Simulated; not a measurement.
# Run report: AlNH$_{4}$, molecular dynamics (part 1 of 2)

System: AlNH$_{4}$.
Method: RKS PBE/cc-pVDZ.

It belongs to a series of runs on one base structure; here: dynamics from the start. Figures and captions count atoms from 1; the log counts them from 0 in places.

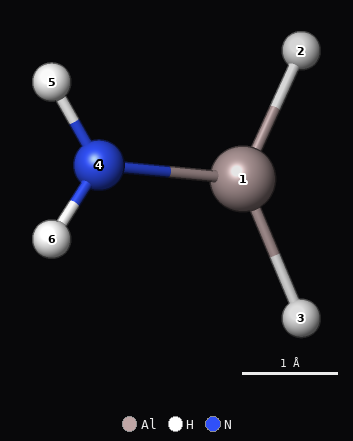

Fig. 1: The input geometry (ball-and-stick view, seen at an oblique angle; atoms are numbered from 1 in the order of the input). Sticks mark near contacts.

Summary

| quantity | value |
| --- | --- |
| outcome | finished |
| mean temperature over the second half | 149 K |
| trajectory | 166 steps, 83 fs |
| ensemble | nve |
| temperature in the input | 300.0 K |
| time step | 0.5 fs |
| potential energy (last step) | −8146.5272 eV |
| mean-field energy (last step) | −8146.5272 eV |
| largest force (length of the vector) (last step) | 1.216 eV/Å |
| hardware | 1 thread of AMD EPYC (Zen 3), 32 GiB of memory available, shared host |
| wall time | 3.4 min |
| peak memory | 0.11 GiB |

Notes

So short a trajectory is not equilibrated.

Input
```yaml
crystal:
  periodic: [false, false, false]
  atoms:
    - { symbol: Al, position_ang: [-0.020641, 1.9e-05, -0.011935] }
    - { symbol: H, position_ang: [-0.067727, -0.42518, 1.531441] }
    - { symbol: H, position_ang: [1.292438, 0.425214, -0.824369] }
    - { symbol: "N", position_ang: [-1.57879, -3.1e-05, -0.911542] }
    - { symbol: H, position_ang: [-2.489232, -0.249695, -0.515642] }
    - { symbol: H, position_ang: [-1.691148, 0.249672, -1.897954] }
basis:
  gaussian: { orbitals: cc-pVDZ }
hamiltonian:
  xc: pbe
md:
  timestep: 0.5
  n_steps: 166
  ensemble: nve
  temperature: 300.0
  initial_velocities: maxwell_boltzmann
  seed: 268461
```

Command:
```bash
dft run input.yaml --threads 1 --pin off --max-ram 2048MiB --backend cpu --events-out ev --progress --plain --runs-dir out
```

Output
```
Engine: dft, x86_64-unknown-linux-gnu
Functional definition: PBE
  parameter kappa = 0.804
  parameter beta = 0.06672455060314922
  exchange = pbe_x(kappa = kappa, mu = beta*pi^2/3)
  correlation = pbe_c(beta = beta)
683 factors; their error is unknown
mean field evaluation 1: about -8137.8278 eV, gradient 6.4e1 eV
mean field evaluation 2: about -8089.4041 eV, gradient 1.3e2 eV
mean field evaluation 4: about -8146.5521 eV, gradient 4.2e0 eV
mean field evaluation 8: about -8146.6358 eV, gradient 3.1e-2 eV
mean field evaluation 16: about -8146.6073 eV, gradient 1.1e-5 eV
mean field -8146.60732227 eV, -299.3822971248 hartree, gradient 1.1e-5 eV, S^2 0.000000; 0 other end points of the search recorded, 0 dependent functions left out
the calculation of the forces begins
reference -8146.60736058 eV, -299.3822985325 hartree; 12, 12 occupied and 40, 40 virtual orbitals, 683 factors
md step     0: t =     0.00 fs  T =   300.0 K  F+E_penalty+E_count = -8146.60732227 eV  E_kin = 0.155112 eV  conserved = -8146.45221028 eV  (24 SCF iters)
these checks for a lower state are left out or cut short: starts, cluster_reference, orbital_swaps, neighbouring_geometries, increment
683 factors; their error is unknown
mean field -8146.60280771 eV, -299.3821312178 hartree, gradient 1.1e-5 eV, S^2 0.000000; 0 other end points of the search recorded, 0 dependent functions left out
the calculation of the forces begins
reference -8146.60284594 eV, -299.3821326226 hartree; 12, 12 occupied and 40, 40 virtual orbitals, 683 factors
md step     1: t =     0.50 fs  T =   291.4 K  F+E_penalty+E_count = -8146.60280771 eV  E_kin = 0.150674 eV  conserved = -8146.45213412 eV  (26 SCF iters)
[... from here on the SCF iterations and repeated set-up lines of each step are left out, up to the last step ...]
md step     2: t =     1.00 fs  T =   269.1 K  F+E_penalty+E_count = -8146.59096349 eV  E_kin = 0.139117 eV  conserved = -8146.45184663 eV  (26 SCF iters)
md step     3: t =     1.50 fs  T =   241.5 K  F+E_penalty+E_count = -8146.57634981 eV  E_kin = 0.124881 eV  conserved = -8146.45146861 eV  (26 SCF iters)
md step     4: t =     2.00 fs  T =   219.7 K  F+E_penalty+E_count = -8146.56480355 eV  E_kin = 0.113596 eV  conserved = -8146.45120763 eV  (26 SCF iters)
md step     5: t =     2.50 fs  T =   211.0 K  F+E_penalty+E_count = -8146.56031080 eV  E_kin = 0.109089 eV  conserved = -8146.45122189 eV  (26 SCF iters)
md step     6: t =     3.00 fs  T =   215.0 K  F+E_penalty+E_count = -8146.56266923 eV  E_kin = 0.111174 eV  conserved = -8146.45149529 eV  (26 SCF iters)
md step     7: t =     3.50 fs  T =   224.1 K  F+E_penalty+E_count = -8146.56772277 eV  E_kin = 0.115871 eV  conserved = -8146.45185187 eV  (26 SCF iters)
md step     8: t =     4.00 fs  T =   228.0 K  F+E_penalty+E_count = -8146.56996694 eV  E_kin = 0.117874 eV  conserved = -8146.45209320 eV  (26 SCF iters)
md step     9: t =     4.50 fs  T =   219.4 K  F+E_penalty+E_count = -8146.56555602 eV  E_kin = 0.113435 eV  conserved = -8146.45212114 eV  (26 SCF iters)
md step    10: t =     5.00 fs  T =   197.1 K  F+E_penalty+E_count = -8146.55388262 eV  E_kin = 0.101924 eV  conserved = -8146.45195858 eV  (26 SCF iters)
md step    11: t =     5.50 fs  T =   165.6 K  F+E_penalty+E_count = -8146.53732965 eV  E_kin = 0.085633 eV  conserved = -8146.45169711 eV  (26 SCF iters)
md step    12: t =     6.00 fs  T =   132.4 K  F+E_penalty+E_count = -8146.51990828 eV  E_kin = 0.068471 eV  conserved = -8146.45143755 eV  (26 SCF iters)
md step    13: t =     6.50 fs  T =   105.3 K  F+E_penalty+E_count = -8146.50567693 eV  E_kin = 0.054420 eV  conserved = -8146.45125719 eV  (26 SCF iters)
md step    14: t =     7.00 fs  T =    89.5 K  F+E_penalty+E_count = -8146.49748458 eV  E_kin = 0.046284 eV  conserved = -8146.45120099 eV  (26 SCF iters)
md step    15: t =     7.50 fs  T =    86.9 K  F+E_penalty+E_count = -8146.49622193 eV  E_kin = 0.044939 eV  conserved = -8146.45128245 eV  (26 SCF iters)
md step    16: t =     8.00 fs  T =    95.0 K  F+E_penalty+E_count = -8146.50059759 eV  E_kin = 0.049114 eV  conserved = -8146.45148371 eV  (26 SCF iters)
md step    17: t =     8.50 fs  T =   107.7 K  F+E_penalty+E_count = -8146.50744686 eV  E_kin = 0.055695 eV  conserved = -8146.45175209 eV  (26 SCF iters)
md step    18: t =     9.00 fs  T =   117.2 K  F+E_penalty+E_count = -8146.51261047 eV  E_kin = 0.060611 eV  conserved = -8146.45199907 eV  (25 SCF iters)
md step    19: t =     9.50 fs  T =   116.5 K  F+E_penalty+E_count = -8146.51236014 eV  E_kin = 0.060244 eV  conserved = -8146.45211572 eV  (26 SCF iters)
md step    20: t =    10.00 fs  T =   102.6 K  F+E_penalty+E_count = -8146.50508671 eV  E_kin = 0.053070 eV  conserved = -8146.45201686 eV  (26 SCF iters)
md step    21: t =    10.50 fs  T =    79.0 K  F+E_penalty+E_count = -8146.49253613 eV  E_kin = 0.040827 eV  conserved = -8146.45170875 eV  (25 SCF iters)
md step    22: t =    11.00 fs  T =    54.7 K  F+E_penalty+E_count = -8146.47960047 eV  E_kin = 0.028271 eV  conserved = -8146.45132916 eV  (25 SCF iters)
md step    23: t =    11.50 fs  T =    40.7 K  F+E_penalty+E_count = -8146.47215359 eV  E_kin = 0.021061 eV  conserved = -8146.45109219 eV  (26 SCF iters)
md step    24: t =    12.00 fs  T =    43.9 K  F+E_penalty+E_count = -8146.47382773 eV  E_kin = 0.022686 eV  conserved = -8146.45114184 eV  (25 SCF iters)
md step    25: t =    12.50 fs  T =    62.7 K  F+E_penalty+E_count = -8146.48387543 eV  E_kin = 0.032436 eV  conserved = -8146.45143901 eV  (25 SCF iters)
md step    26: t =    13.00 fs  T =    88.8 K  F+E_penalty+E_count = -8146.49773651 eV  E_kin = 0.045939 eV  conserved = -8146.45179786 eV  (25 SCF iters)
md step    27: t =    13.50 fs  T =   111.7 K  F+E_penalty+E_count = -8146.50979764 eV  E_kin = 0.057767 eV  conserved = -8146.45203027 eV  (26 SCF iters)
md step    28: t =    14.00 fs  T =   124.2 K  F+E_penalty+E_count = -8146.51626743 eV  E_kin = 0.064212 eV  conserved = -8146.45205542 eV  (26 SCF iters)
md step    29: t =    14.50 fs  T =   125.0 K  F+E_penalty+E_count = -8146.51651126 eV  E_kin = 0.064605 eV  conserved = -8146.45190619 eV  (26 SCF iters)
md step    30: t =    15.00 fs  T =   117.9 K  F+E_penalty+E_count = -8146.51265524 eV  E_kin = 0.060982 eV  conserved = -8146.45167283 eV  (25 SCF iters)
md step    31: t =    15.50 fs  T =   109.8 K  F+E_penalty+E_count = -8146.50823782 eV  E_kin = 0.056789 eV  conserved = -8146.45144840 eV  (26 SCF iters)
md step    32: t =    16.00 fs  T =   107.2 K  F+E_penalty+E_count = -8146.50674125 eV  E_kin = 0.055439 eV  conserved = -8146.45130197 eV  (26 SCF iters)
md step    33: t =    16.50 fs  T =   114.5 K  F+E_penalty+E_count = -8146.51046207 eV  E_kin = 0.059190 eV  conserved = -8146.45127239 eV  (21 SCF iters)
md step    34: t =    17.00 fs  T =   132.5 K  F+E_penalty+E_count = -8146.51985918 eV  E_kin = 0.068489 eV  conserved = -8146.45136971 eV  (27 SCF iters)
md step    35: t =    17.50 fs  T =   158.2 K  F+E_penalty+E_count = -8146.53338689 eV  E_kin = 0.081812 eV  conserved = -8146.45157452 eV  (27 SCF iters)
md step    36: t =    18.00 fs  T =   185.7 K  F+E_penalty+E_count = -8146.54782647 eV  E_kin = 0.095992 eV  conserved = -8146.45183472 eV  (26 SCF iters)
md step    37: t =    18.50 fs  T =   207.1 K  F+E_penalty+E_count = -8146.55915061 eV  E_kin = 0.107085 eV  conserved = -8146.45206575 eV  (26 SCF iters)
md step    38: t =    19.00 fs  T =   216.1 K  F+E_penalty+E_count = -8146.56388142 eV  E_kin = 0.111715 eV  conserved = -8146.45216665 eV  (25 SCF iters)
md step    39: t =    19.50 fs  T =   210.0 K  F+E_penalty+E_count = -8146.56064598 eV  E_kin = 0.108583 eV  conserved = -8146.45206346 eV  (26 SCF iters)
md step    40: t =    20.00 fs  T =   192.4 K  F+E_penalty+E_count = -8146.55124093 eV  E_kin = 0.099471 eV  conserved = -8146.45177024 eV  (26 SCF iters)
md step    41: t =    20.50 fs  T =   171.9 K  F+E_penalty+E_count = -8146.54031715 eV  E_kin = 0.088898 eV  conserved = -8146.45141935 eV  (26 SCF iters)
md step    42: t =    21.00 fs  T =   158.8 K  F+E_penalty+E_count = -8146.53330806 eV  E_kin = 0.082103 eV  conserved = -8146.45120476 eV  (26 SCF iters)
md step    43: t =    21.50 fs  T =   159.1 K  F+E_penalty+E_count = -8146.53350674 eV  E_kin = 0.082256 eV  conserved = -8146.45125076 eV  (27 SCF iters)
md step    44: t =    22.00 fs  T =   171.6 K  F+E_penalty+E_count = -8146.54021795 eV  E_kin = 0.088701 eV  conserved = -8146.45151728 eV  (26 SCF iters)
md step    45: t =    22.50 fs  T =   188.6 K  F+E_penalty+E_count = -8146.54933988 eV  E_kin = 0.097502 eV  conserved = -8146.45183782 eV  (25 SCF iters)
md step    46: t =    23.00 fs  T =   200.8 K  F+E_penalty+E_count = -8146.55584278 eV  E_kin = 0.103797 eV  conserved = -8146.45204609 eV  (26 SCF iters)
md step    47: t =    23.50 fs  T =   201.6 K  F+E_penalty+E_count = -8146.55631850 eV  E_kin = 0.104249 eV  conserved = -8146.45206925 eV  (26 SCF iters)
md step    48: t =    24.00 fs  T =   190.0 K  F+E_penalty+E_count = -8146.55018603 eV  E_kin = 0.098253 eV  conserved = -8146.45193262 eV  (26 SCF iters)
md step    49: t =    24.50 fs  T =   169.6 K  F+E_penalty+E_count = -8146.53939621 eV  E_kin = 0.087683 eV  conserved = -8146.45171288 eV  (26 SCF iters)
md step    50: t =    25.00 fs  T =   146.6 K  F+E_penalty+E_count = -8146.52728821 eV  E_kin = 0.075797 eV  conserved = -8146.45149171 eV  (25 SCF iters)
md step    51: t =    25.50 fs  T =   127.6 K  F+E_penalty+E_count = -8146.51729939 eV  E_kin = 0.065966 eV  conserved = -8146.45133304 eV  (26 SCF iters)
md step    52: t =    26.00 fs  T =   117.3 K  F+E_penalty+E_count = -8146.51192210 eV  E_kin = 0.060646 eV  conserved = -8146.45127656 eV  (27 SCF iters)
md step    53: t =    26.50 fs  T =   117.4 K  F+E_penalty+E_count = -8146.51204299 eV  E_kin = 0.060706 eV  conserved = -8146.45133742 eV  (27 SCF iters)
md step    54: t =    27.00 fs  T =   126.1 K  F+E_penalty+E_count = -8146.51669554 eV  E_kin = 0.065192 eV  conserved = -8146.45150394 eV  (27 SCF iters)
md step    55: t =    27.50 fs  T =   138.3 K  F+E_penalty+E_count = -8146.52326383 eV  E_kin = 0.071530 eV  conserved = -8146.45173384 eV  (25 SCF iters)
md step    56: t =    28.00 fs  T =   147.5 K  F+E_penalty+E_count = -8146.52819025 eV  E_kin = 0.076238 eV  conserved = -8146.45195227 eV  (26 SCF iters)
md step    57: t =    28.50 fs  T =   147.2 K  F+E_penalty+E_count = -8146.52817850 eV  E_kin = 0.076113 eV  conserved = -8146.45206509 eV  (26 SCF iters)
md step    58: t =    29.00 fs  T =   134.7 K  F+E_penalty+E_count = -8146.52165159 eV  E_kin = 0.069656 eV  conserved = -8146.45199604 eV  (25 SCF iters)
md step    59: t =    29.50 fs  T =   112.4 K  F+E_penalty+E_count = -8146.50986623 eV  E_kin = 0.058123 eV  conserved = -8146.45174281 eV  (26 SCF iters)
md step    60: t =    30.00 fs  T =    87.9 K  F+E_penalty+E_count = -8146.49685660 eV  E_kin = 0.045444 eV  conserved = -8146.45141232 eV  (26 SCF iters)
md step    61: t =    30.50 fs  T =    70.7 K  F+E_penalty+E_count = -8146.48775033 eV  E_kin = 0.036570 eV  conserved = -8146.45118074 eV  (26 SCF iters)
md step    62: t =    31.00 fs  T =    67.6 K  F+E_penalty+E_count = -8146.48610789 eV  E_kin = 0.034928 eV  conserved = -8146.45117962 eV  (26 SCF iters)
md step    63: t =    31.50 fs  T =    78.5 K  F+E_penalty+E_count = -8146.49196465 eV  E_kin = 0.040566 eV  conserved = -8146.45139878 eV  (26 SCF iters)
md step    64: t =    32.00 fs  T =    97.2 K  F+E_penalty+E_count = -8146.50196965 eV  E_kin = 0.050268 eV  conserved = -8146.45170135 eV  (26 SCF iters)
md step    65: t =    32.50 fs  T =   115.1 K  F+E_penalty+E_count = -8146.51141578 eV  E_kin = 0.059486 eV  conserved = -8146.45193002 eV  (25 SCF iters)
md step    66: t =    33.00 fs  T =   125.0 K  F+E_penalty+E_count = -8146.51663534 eV  E_kin = 0.064636 eV  conserved = -8146.45199978 eV  (25 SCF iters)
md step    67: t =    33.50 fs  T =   124.7 K  F+E_penalty+E_count = -8146.51637354 eV  E_kin = 0.064459 eV  conserved = -8146.45191466 eV  (26 SCF iters)
md step    68: t =    34.00 fs  T =   116.2 K  F+E_penalty+E_count = -8146.51181024 eV  E_kin = 0.060077 eV  conserved = -8146.45173345 eV  (25 SCF iters)
md step    69: t =    34.50 fs  T =   104.8 K  F+E_penalty+E_count = -8146.50569613 eV  E_kin = 0.054167 eV  conserved = -8146.45152884 eV  (26 SCF iters)
md step    70: t =    35.00 fs  T =    96.4 K  F+E_penalty+E_count = -8146.50121293 eV  E_kin = 0.049849 eV  conserved = -8146.45136424 eV  (26 SCF iters)
md step    71: t =    35.50 fs  T =    96.0 K  F+E_penalty+E_count = -8146.50094634 eV  E_kin = 0.049662 eV  conserved = -8146.45128482 eV  (25 SCF iters)
md step    72: t =    36.00 fs  T =   106.0 K  F+E_penalty+E_count = -8146.50614173 eV  E_kin = 0.054827 eV  conserved = -8146.45131465 eV  (26 SCF iters)
md step    73: t =    36.50 fs  T =   125.4 K  F+E_penalty+E_count = -8146.51631404 eV  E_kin = 0.064861 eV  conserved = -8146.45145272 eV  (26 SCF iters)
md step    74: t =    37.00 fs  T =   150.1 K  F+E_penalty+E_count = -8146.52927964 eV  E_kin = 0.077612 eV  conserved = -8146.45166769 eV  (26 SCF iters)
md step    75: t =    37.50 fs  T =   173.7 K  F+E_penalty+E_count = -8146.54168688 eV  E_kin = 0.089793 eV  conserved = -8146.45189431 eV  (26 SCF iters)
md step    76: t =    38.00 fs  T =   189.6 K  F+E_penalty+E_count = -8146.55007067 eV  E_kin = 0.098028 eV  conserved = -8146.45204284 eV  (25 SCF iters)
md step    77: t =    38.50 fs  T =   193.8 K  F+E_penalty+E_count = -8146.55225486 eV  E_kin = 0.100225 eV  conserved = -8146.45203025 eV  (26 SCF iters)
md step    78: t =    39.00 fs  T =   187.1 K  F+E_penalty+E_count = -8146.54858931 eV  E_kin = 0.096756 eV  conserved = -8146.45183315 eV  (25 SCF iters)
md step    79: t =    39.50 fs  T =   175.4 K  F+E_penalty+E_count = -8146.54222833 eV  E_kin = 0.090698 eV  conserved = -8146.45153027 eV  (26 SCF iters)
md step    80: t =    40.00 fs  T =   167.5 K  F+E_penalty+E_count = -8146.53787100 eV  E_kin = 0.086589 eV  conserved = -8146.45128182 eV  (25 SCF iters)
md step    81: t =    40.50 fs  T =   170.4 K  F+E_penalty+E_count = -8146.53933015 eV  E_kin = 0.088098 eV  conserved = -8146.45123197 eV  (25 SCF iters)
md step    82: t =    41.00 fs  T =   185.6 K  F+E_penalty+E_count = -8146.54738389 eV  E_kin = 0.095979 eV  conserved = -8146.45140452 eV  (26 SCF iters)
md step    83: t =    41.50 fs  T =   208.3 K  F+E_penalty+E_count = -8146.55940884 eV  E_kin = 0.107717 eV  conserved = -8146.45169196 eV  (26 SCF iters)
md step    84: t =    42.00 fs  T =   230.2 K  F+E_penalty+E_count = -8146.57096562 eV  E_kin = 0.119023 eV  conserved = -8146.45194237 eV  (25 SCF iters)
md step    85: t =    42.50 fs  T =   243.8 K  F+E_penalty+E_count = -8146.57809732 eV  E_kin = 0.126043 eV  conserved = -8146.45205468 eV  (26 SCF iters)
md step    86: t =    43.00 fs  T =   245.5 K  F+E_penalty+E_count = -8146.57892766 eV  E_kin = 0.126916 eV  conserved = -8146.45201129 eV  (25 SCF iters)
md step    87: t =    43.50 fs  T =   236.3 K  F+E_penalty+E_count = -8146.57400996 eV  E_kin = 0.122154 eV  conserved = -8146.45185559 eV  (26 SCF iters)
md step    88: t =    44.00 fs  T =   220.6 K  F+E_penalty+E_count = -8146.56570649 eV  E_kin = 0.114051 eV  conserved = -8146.45165511 eV  (26 SCF iters)
md step    89: t =    44.50 fs  T =   204.4 K  F+E_penalty+E_count = -8146.55713907 eV  E_kin = 0.105663 eV  conserved = -8146.45147635 eV  (26 SCF iters)
md step    90: t =    45.00 fs  T =   192.9 K  F+E_penalty+E_count = -8146.55112106 eV  E_kin = 0.099749 eV  conserved = -8146.45137188 eV  (26 SCF iters)
md step    91: t =    45.50 fs  T =   189.4 K  F+E_penalty+E_count = -8146.54929992 eV  E_kin = 0.097926 eV  conserved = -8146.45137424 eV  (26 SCF iters)
md step    92: t =    46.00 fs  T =   193.7 K  F+E_penalty+E_count = -8146.55163656 eV  E_kin = 0.100148 eV  conserved = -8146.45148900 eV  (26 SCF iters)
md step    93: t =    46.50 fs  T =   202.4 K  F+E_penalty+E_count = -8146.55633020 eV  E_kin = 0.104642 eV  conserved = -8146.45168869 eV  (26 SCF iters)
md step    94: t =    47.00 fs  T =   209.6 K  F+E_penalty+E_count = -8146.56028583 eV  E_kin = 0.108377 eV  conserved = -8146.45190901 eV  (25 SCF iters)
md step    95: t =    47.50 fs  T =   209.1 K  F+E_penalty+E_count = -8146.56015604 eV  E_kin = 0.108098 eV  conserved = -8146.45205801 eV  (25 SCF iters)
md step    96: t =    48.00 fs  T =   196.8 K  F+E_penalty+E_count = -8146.55377760 eV  E_kin = 0.101729 eV  conserved = -8146.45204873 eV  (26 SCF iters)
md step    97: t =    48.50 fs  T =   173.3 K  F+E_penalty+E_count = -8146.54146999 eV  E_kin = 0.089616 eV  conserved = -8146.45185374 eV  (25 SCF iters)
md step    98: t =    49.00 fs  T =   144.7 K  F+E_penalty+E_count = -8146.52637639 eV  E_kin = 0.074828 eV  conserved = -8146.45154875 eV  (25 SCF iters)
md step    99: t =    49.50 fs  T =   119.8 K  F+E_penalty+E_count = -8146.51324906 eV  E_kin = 0.061957 eV  conserved = -8146.45129186 eV  (25 SCF iters)
md step   100: t =    50.00 fs  T =   106.0 K  F+E_penalty+E_count = -8146.50604801 eV  E_kin = 0.054823 eV  conserved = -8146.45122525 eV  (26 SCF iters)
md step   101: t =    50.50 fs  T =   105.3 K  F+E_penalty+E_count = -8146.50581526 eV  E_kin = 0.054442 eV  conserved = -8146.45137280 eV  (25 SCF iters)
md step   102: t =    51.00 fs  T =   113.5 K  F+E_penalty+E_count = -8146.51030135 eV  E_kin = 0.058669 eV  conserved = -8146.45163192 eV  (26 SCF iters)
md step   103: t =    51.50 fs  T =   123.0 K  F+E_penalty+E_count = -8146.51547758 eV  E_kin = 0.063618 eV  conserved = -8146.45185945 eV  (25 SCF iters)
md step   104: t =    52.00 fs  T =   127.2 K  F+E_penalty+E_count = -8146.51770840 eV  E_kin = 0.065747 eV  conserved = -8146.45196137 eV  (26 SCF iters)
md step   105: t =    52.50 fs  T =   122.5 K  F+E_penalty+E_count = -8146.51525015 eV  E_kin = 0.063330 eV  conserved = -8146.45192034 eV  (25 SCF iters)
md step   106: t =    53.00 fs  T =   109.9 K  F+E_penalty+E_count = -8146.50859630 eV  E_kin = 0.056822 eV  conserved = -8146.45177405 eV  (26 SCF iters)
md step   107: t =    53.50 fs  T =    93.5 K  F+E_penalty+E_count = -8146.49993818 eV  E_kin = 0.048354 eV  conserved = -8146.45158384 eV  (26 SCF iters)
md step   108: t =    54.00 fs  T =    78.9 K  F+E_penalty+E_count = -8146.49221127 eV  E_kin = 0.040799 eV  conserved = -8146.45141273 eV  (26 SCF iters)
md step   109: t =    54.50 fs  T =    71.1 K  F+E_penalty+E_count = -8146.48808387 eV  E_kin = 0.036771 eV  conserved = -8146.45131313 eV  (26 SCF iters)
md step   110: t =    55.00 fs  T =    73.1 K  F+E_penalty+E_count = -8146.48910934 eV  E_kin = 0.037791 eV  conserved = -8146.45131822 eV  (26 SCF iters)
md step   111: t =    55.50 fs  T =    84.6 K  F+E_penalty+E_count = -8146.49519964 eV  E_kin = 0.043767 eV  conserved = -8146.45143295 eV  (25 SCF iters)
md step   112: t =    56.00 fs  T =   102.4 K  F+E_penalty+E_count = -8146.50456005 eV  E_kin = 0.052932 eV  conserved = -8146.45162767 eV  (25 SCF iters)
md step   113: t =    56.50 fs  T =   120.6 K  F+E_penalty+E_count = -8146.51418660 eV  E_kin = 0.062350 eV  conserved = -8146.45183650 eV  (25 SCF iters)
md step   114: t =    57.00 fs  T =   133.4 K  F+E_penalty+E_count = -8146.52092234 eV  E_kin = 0.068951 eV  conserved = -8146.45197090 eV  (25 SCF iters)
md step   115: t =    57.50 fs  T =   137.1 K  F+E_penalty+E_count = -8146.52282716 eV  E_kin = 0.070871 eV  conserved = -8146.45195624 eV  (26 SCF iters)
md step   116: t =    58.00 fs  T =   132.5 K  F+E_penalty+E_count = -8146.52028263 eV  E_kin = 0.068500 eV  conserved = -8146.45178232 eV  (26 SCF iters)
md step   117: t =    58.50 fs  T =   124.8 K  F+E_penalty+E_count = -8146.51608086 eV  E_kin = 0.064549 eV  conserved = -8146.45153232 eV  (25 SCF iters)
md step   118: t =    59.00 fs  T =   121.4 K  F+E_penalty+E_count = -8146.51411568 eV  E_kin = 0.062769 eV  conserved = -8146.45134709 eV  (25 SCF iters)
md step   119: t =    59.50 fs  T =   127.5 K  F+E_penalty+E_count = -8146.51725187 eV  E_kin = 0.065920 eV  conserved = -8146.45133158 eV  (25 SCF iters)
```
